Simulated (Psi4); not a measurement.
**Interaction calculation of C$_{2}$H$_{6}$F$_{2}$ (part 2 of 2)**

Continued. System: C$_{2}$H$_{6}$F$_{2}$, SMILES CF.CF. Method: SAPT0-D3BJ/aug-cc-pVDZ, RHF (Psi4 1.11). 

Geometry of the input (Å):
```
C  -0.0507  0.0329  0.0078
F  1.0941  -0.7105  -0.1686
H  -0.9187  -0.6269  -0.0580
H  -0.1048  0.7960  -0.7720
H  -0.0198  0.5085  0.9907
C  -1.8249  1.1878  3.8706
F  -0.8880  1.4661  2.9015
H  -2.6927  1.8349  3.7247
H  -1.3867  1.3711  4.8543
H  -2.1247  0.1407  3.7873
```

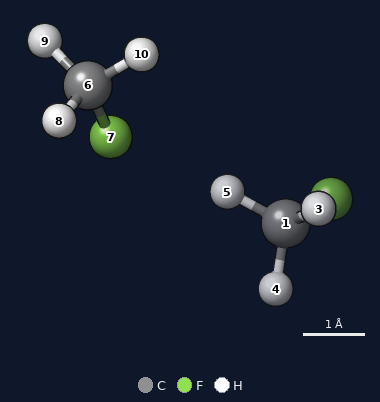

The structure (ball-and-stick view, seen at a tilt; atoms are numbered from 1 in the order of the input).

**Output, continued**
```
 L = 1.  Multiply by 2.5417464519 to convert [e a0] to [Debye]
 Dipole X            :        -16.7227113           16.0608579           -0.6618534
 Dipole Y            :         10.8600489          -10.4303433            0.4297055
 Dipole Z            :          2.5765977           -2.4746720            0.1019257
 Magnitude           :                                                    0.7956668

 ------------------------------------------------------------------------------------

	total time  =          1 seconds =       0.02 minutes

  //>>>>>>>>>>>>>>>>>>>>>>>>>>>>>>>>>>>//
  //            Monomer B HF           //
  //<<<<<<<<<<<<<<<<<<<<<<<<<<<<<<<<<<<//

  ==> Geometry <==

    Molecular point group: c1
    Full point group: C1

    Geometry (in Angstrom), charge = 0, multiplicity = 1:

       Center              X                  Y                   Z               Mass
    ------------   -----------------  -----------------  -----------------  -----------------
      Gh(C)          -0.050720000000     0.032900000000     0.007820000000    12.000000000000
      Gh(F)           1.094080000000    -0.710500000000    -0.168580000000    18.998403162730
      Gh(H)          -0.918720000000    -0.626900000000    -0.057980000000     1.007825032230
      Gh(H)          -0.104820000000     0.796000000000    -0.771980000000     1.007825032230
      Gh(H)          -0.019820000000     0.508500000000     0.990720000000     1.007825032230
         C           -1.824920000000     1.187800000000     3.870600000000    12.000000000000
         F           -0.888030000000     1.466140000000     2.901530000000    18.998403162730
         H           -2.692730000000     1.834890000000     3.724750000000     1.007825032230
         H           -1.386660000000     1.371070000000     4.854310000000     1.007825032230
         H           -2.124680000000     0.140690000000     3.787310000000     1.007825032230

  Running in c1 symmetry.

  Rotational constants: A =      0.50911  B =      0.03142  C =      0.03059 [cm^-1]
  Rotational constants: A =  15262.62396  B =    941.89428  C =    916.99983 [MHz]
  Nuclear repulsion =   37.451203244936927

  Charge       = 0
  Multiplicity = 1
  Electrons    = 18
  Nalpha       = 9
  Nbeta        = 9

  ==> Iterations <==

                           Total Energy        Delta E     RMS |[F,P]|

   @DF-RHF iter SAD:  -138.41888909200691   -1.38419e+02   0.00000e+00
   @DF-RHF iter   1:  -139.02087166893767   -6.01983e-01   1.76272e-03 ADIIS/DIIS
   @DF-RHF iter   2:  -139.05241850885258   -3.15468e-02   7.85900e-04 ADIIS/DIIS
   @DF-RHF iter   3:  -139.05705019871743   -4.63169e-03   2.04747e-04 SOSCF, nmicro=5
   @DF-RHF iter   4:  -139.05762252804541   -5.72329e-04   1.07545e-06 SOSCF, nmicro=5
   @DF-RHF iter   5:  -139.05762254631207   -1.82667e-08   2.16830e-08 SOSCF, nmicro=5
   @DF-RHF iter   6:  -139.05762254631597   -3.89377e-12   2.36283e-10 SOSCF, nmicro=conv
  Energy and wave function converged.

  ==> Post-Iterations <==

    Orbital Energies [Eh]
    ---------------------

    Doubly Occupied:

       1A    -26.291899     2A    -11.315765     3A     -1.595925
       4A     -0.956216     5A     -0.697455     6A     -0.697434
       7A     -0.677982     8A     -0.529011     9A     -0.528977

    Virtual:

      10A      0.031374    11A      0.042440    12A      0.054724
      13A      0.055520    14A      0.074350    15A      0.077099
      16A      0.095167    17A      0.124923    18A      0.129685
      19A      0.140571    20A      0.150583    21A      0.154585
      22A      0.163913    23A      0.174365    24A      0.234317
      25A      0.257710    26A      0.270726    27A      0.273605
      28A      0.283737    29A      0.287958    30A      0.296239
      31A      0.313686    32A      0.318191    33A      0.325891
      34A      0.339333    35A      0.352599    36A      0.389195
      37A      0.404359    38A      0.416326    39A      0.429485
      40A      0.438275    41A      0.454547    42A      0.468904
      43A      0.495522    44A      0.506679    45A      0.512564
      46A      0.519794    47A      0.542760    48A      0.549130
      49A      0.573877    50A      0.588059    51A      0.590270
      52A      0.609608    53A      0.625957    54A      0.640831
      55A      0.658773    56A      0.676454    57A      0.687953
      58A      0.699683    59A      0.706054    60A      0.728087
      61A      0.744559    62A      0.755463    63A      0.763573
      64A      0.771138    65A      0.784640    66A      0.819146
      67A      0.823518    68A      0.834977    69A      0.894566
      70A      0.923421    71A      0.959382    72A      1.016964
      73A      1.044736    74A      1.126573    75A      1.142245
      76A      1.286499    77A      1.311998    78A      1.327206
      79A      1.360992    80A      1.495197    81A      1.548466
      82A      1.566429    83A      1.598882    84A      1.622182
      85A      1.681957    86A      1.708671    87A      1.735585
      88A      1.769232    89A      1.809405    90A      1.825244
      91A      1.839796    92A      1.856795    93A      1.862343
      94A      1.877738    95A      1.921500    96A      1.929580
      97A      2.034549    98A      2.108290    99A      2.133669
     100A      2.170740   101A      2.220356   102A      2.230134
     103A      2.242281   104A      2.250518   105A      2.254047
     106A      2.269227   107A      2.299830   108A      2.331250
     109A      2.342812   110A      2.406556   111A      2.420252
     112A      2.548194   113A      2.678545   114A      2.686461
     115A      2.689434   116A      2.724958   117A      2.803484
     118A      2.823169   119A      2.883877   120A      2.895838
     121A      2.940605   122A      3.101509   123A      3.123974
     124A      3.270441   125A      3.292930   126A      3.425167
     127A      3.549805   128A      4.211568   129A      5.001097
     130A      5.022080   131A      5.081163   132A      5.098553
     133A      5.101802   134A      5.126274   135A      5.209103
     136A      5.307048   137A      6.784395   138A      6.791510
     139A      6.833440   140A      6.842225   141A      6.907533
     142A      7.515883   143A      7.549326   144A      7.985641
     145A     18.523101   146A     42.968788

    Final Occupation by Irrep:
              A
    DOCC [     9 ]
    NA   [     9 ]
    NB   [     9 ]

  @DF-RHF Final Energy:  -139.05762254631597

   => Energetics <=

    Nuclear Repulsion Energy =             37.4512032449369272
    One-Electron Energy =                -266.4363238625948043
    Two-Electron Energy =                  89.9274980713419154
    Total Energy =                       -139.0576225463159687

Computation Completed

Properties will be evaluated at   0.000000,   0.000000,   0.000000 [a0]

Properties computed using the SCF density matrix

 Multipole Moments:

 ------------------------------------------------------------------------------------
     Multipole            Electronic (a.u.)      Nuclear  (a.u.)        Total (a.u.)
 ------------------------------------------------------------------------------------

 L = 1.  Multiply by 2.5417464519 to convert [e a0] to [Debye]
 Dipole X            :         46.9775720          -47.5187886           -0.5412165
 Dipole Y            :        -44.8888622           44.7273796           -0.1614825
 Dipole Z            :       -116.0440982          116.6031695            0.5590713
 Magnitude           :                                                    0.7947029

 ------------------------------------------------------------------------------------

	total time  =          2 seconds =       0.03 minutes
  Constructing Basis Sets for SAPT...

   => Loading Basis Set <=

    Name: (AUG-CC-PVDZ AUX)
    Role: RIFIT
    Keyword: DF_BASIS_SAPT

   => Loading Basis Set <=

    Name: (AUG-CC-PVDZ AUX)
    Role: JKFIT
    Keyword: DF_BASIS_ELST

  //>>>>>>>>>>>>>>>>>>>>>>>>>>>>>>>>>>>//
  //             SAPT0-D3BJ            //
  //<<<<<<<<<<<<<<<<<<<<<<<<<<<<<<<<<<<//

        SAPT0
     6 June 2009

      Orbital Information
  --------------------------
    NSO        =       146
    NMO        =       146
    NRI        =       426
    NRI (Elst) =       536
    NOCC A     =         9
    NOCC B     =         9
    FOCC A     =         2
    FOCC B     =         2
    NVIR A     =       137
    NVIR B     =       137

    Elst10,r            =    -0.002763998803 [Eh]
    Exch10              =     0.003184413637 [Eh]
    Exch10 (S^2)        =     0.003177256690 [Eh]

    Maxiter = 50
    CPHF R converge = 1.000000E-08

    Iter     Energy [mEh]          dE [mEh]         Residual      Time [s]
       1      -0.75697247       0.756972473     3.370930e-03             0
       2      -0.86510984       0.108137370     9.351211e-04             0
       3      -0.86919197       0.004082125     2.711619e-04             0
       4      -0.86662564      -0.002566324     6.557061e-05             0
       5      -0.86656440      -0.000061239     1.432800e-05             0
       6      -0.86668140       0.000116995     3.413252e-06             0
       7      -0.86667756      -0.000003837     1.095146e-06             0
       8      -0.86667016      -0.000007402     2.509573e-07             0
       9      -0.86667165       0.000001494     3.988016e-08             0
      10      -0.86667154      -0.000000116     9.037405e-09             0

    CHF Iterations converged

    Maxiter = 50
    CPHF R converge = 1.000000E-08

    Iter     Energy [mEh]          dE [mEh]         Residual      Time [s]
       1      -0.16145640       0.161456404     2.351823e-03             0
       2      -0.19850482       0.037048414     9.574812e-04             0
       3      -0.20284233       0.004337514     2.389212e-04             0
       4      -0.20214705      -0.000695279     6.822991e-05             0
       5      -0.20194146      -0.000205590     1.605009e-05             0
       6      -0.20197963       0.000038166     4.796927e-06             0
       7      -0.20199221       0.000012582     8.865119e-07             0
       8      -0.20198887      -0.000003341     1.281827e-07             0
       9      -0.20198910       0.000000228     2.806926e-08             0
      10      -0.20198910      -0.000000000     6.181362e-09             0

    CHF Iterations converged

    Ind20,r (A<-B)      =    -0.000866671538 [Eh]
    Ind20,r (B<-A)      =    -0.000201989099 [Eh]
    Ind20,r             =    -0.001068660637 [Eh]
    Exch-Ind20,r (A<-B) =     0.000696207566 [Eh]
    Exch-Ind20,r (B<-A) =     0.000081557999 [Eh]
    Exch-Ind20,r        =     0.000777765566 [Eh]

    SAPT Results
  --------------------------------------------------------------------------------------------------------
    Electrostatics                 -2.76399880 [mEh]      -1.73443543 [kcal/mol]      -7.25687786 [kJ/mol]
      Elst10,r                     -2.76399880 [mEh]      -1.73443543 [kcal/mol]      -7.25687786 [kJ/mol]

    Exchange                        3.18441364 [mEh]       1.99824973 [kcal/mol]       8.36067685 [kJ/mol]
      Exch10                        3.18441364 [mEh]       1.99824973 [kcal/mol]       8.36067685 [kJ/mol]
      Exch10(S^2)                   3.17725669 [mEh]       1.99375867 [kcal/mol]       8.34188629 [kJ/mol]

    Induction                      -0.59590976 [mEh]      -0.37393902 [kcal/mol]      -1.56456086 [kJ/mol]
      Ind20,r                      -1.06866064 [mEh]      -0.67059467 [kcal/mol]      -2.80576812 [kJ/mol]
      Exch-Ind20,r                  0.77776557 [mEh]       0.48805526 [kcal/mol]       2.04202321 [kJ/mol]
      delta HF,r (2)               -0.30501469 [mEh]      -0.19139961 [kcal/mol]      -0.80081596 [kJ/mol]

    Dispersion                      0.00000000 [mEh]       0.00000000 [kcal/mol]       0.00000000 [kJ/mol]
      Disp20                        0.00000000 [mEh]       0.00000000 [kcal/mol]       0.00000000 [kJ/mol]
      Exch-Disp20                   0.00000000 [mEh]       0.00000000 [kcal/mol]       0.00000000 [kJ/mol]
      Disp20 (SS)                   0.00000000 [mEh]       0.00000000 [kcal/mol]       0.00000000 [kJ/mol]
      Disp20 (OS)                   0.00000000 [mEh]       0.00000000 [kcal/mol]       0.00000000 [kJ/mol]
      Exch-Disp20 (SS)              0.00000000 [mEh]       0.00000000 [kcal/mol]       0.00000000 [kJ/mol]
      Exch-Disp20 (OS)              0.00000000 [mEh]       0.00000000 [kcal/mol]       0.00000000 [kJ/mol]

  Total HF                         -0.17549493 [mEh]      -0.11012473 [kcal/mol]      -0.46076186 [kJ/mol]
  Total SAPT0                      -0.17549493 [mEh]      -0.11012473 [kcal/mol]      -0.46076186 [kJ/mol]

  Special recipe for scaled SAPT0 (see Manual):
    Electrostatics sSAPT0          -2.76399880 [mEh]      -1.73443543 [kcal/mol]      -7.25687786 [kJ/mol]
    Exchange sSAPT0                 3.18441364 [mEh]       1.99824973 [kcal/mol]       8.36067685 [kJ/mol]
    Induction sSAPT0               -0.59064203 [mEh]      -0.37063347 [kcal/mol]      -1.55073044 [kJ/mol]
    Dispersion sSAPT0               0.00000000 [mEh]       0.00000000 [kcal/mol]       0.00000000 [kJ/mol]
  Total sSAPT0                     -0.17022720 [mEh]      -0.10681918 [kcal/mol]      -0.44693144 [kJ/mol]
  --------------------------------------------------------------------------------------------------------

	total time  =          1 seconds =       0.02 minutes
   => HF-D3(BJ): Empirical Dispersion <=

        s6 =       1.000000
        s8 =       0.917100
        a1 =       0.338500
        a2 =       2.883000

    => SAPT0-D Energy Summary <=
  --------------------------------------------------------------------------------------------------------
    Electrostatics                 -2.76399880 [mEh]      -1.73443543 [kcal/mol]      -7.25687786 [kJ/mol]
    Exchange                        3.18441364 [mEh]       1.99824973 [kcal/mol]       8.36067685 [kJ/mol]
    Induction                      -0.59590976 [mEh]      -0.37393902 [kcal/mol]      -1.56456086 [kJ/mol]
    Dispersion                     -1.40171599 [mEh]      -0.87959007 [kcal/mol]      -3.68020483 [kJ/mol]
  Total SAPT0-D                    -1.57721092 [mEh]      -0.98971479 [kcal/mol]      -4.14096669 [kJ/mol]
  --------------------------------------------------------------------------------------------------------

Warning! sapt0-d3bj does not have an associated derived wavefunction. The returned wavefunction is the dimer SCF wavefunction.

[set-up sections that repeat, and orbital energies of the middle runs, are left out above]
```

**Standard output**
```
total energy -0.00157721 hartree = -0.04292 eV
```

**Summary**

```csv
quantity,value
outcome,converged
SCF energy,−278.115381 hartree
dispersion energy,−0.030376 hartree
basis functions,146
wall time,9.3 s
peak memory,0.34 GiB
```

Settings noted for this run: soscf set to true.

Hardware: one thread of Intel Xeon 6975P-C (Granite Rapids). The host was shared with other jobs.
